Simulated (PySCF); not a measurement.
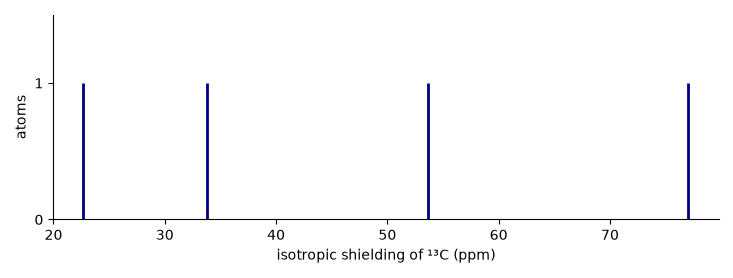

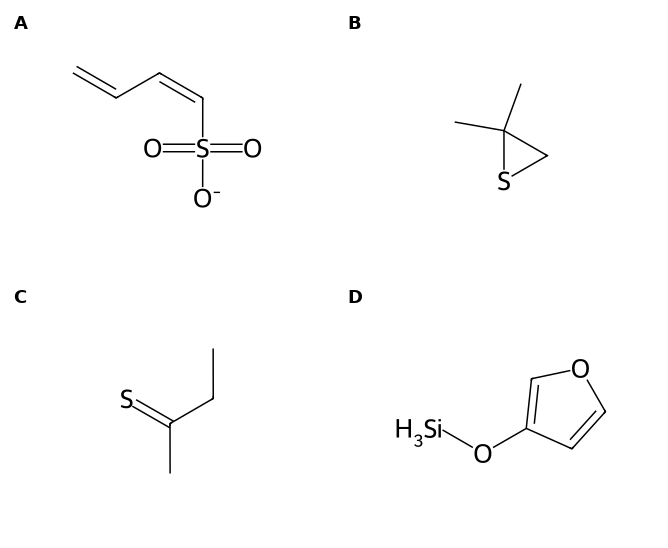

The sticks are computed shieldings of one of the molecules, for one fixed geometry (GFN2-xTB) with near-equal lines merged to their mean. Low shielding means a high chemical shift. Method: GIAO PBE0/pcSseg-1 NMR shielding, non-relativistic, gas phase (PySCF 2.14.0).

**Match the spectrum to a structure.**

A, `C=C/C=C\S(=O)(=O)[O-]`. Its 4 C atoms give lines at 22.7, 33.8, 53.6, 77.1 ppm.

The geometry is semi-empirical. Around Si such bond lengths and angles can be off by a tenth of an ångström or more and by several degrees, and values that hang on the shape move with them.

Cost: 4 timed runs behind this (PBE0/pcSseg-1 NMR shielding; inputs of 13 atoms) took 11 to 20 s of wall time each, on one thread (processor not recorded).
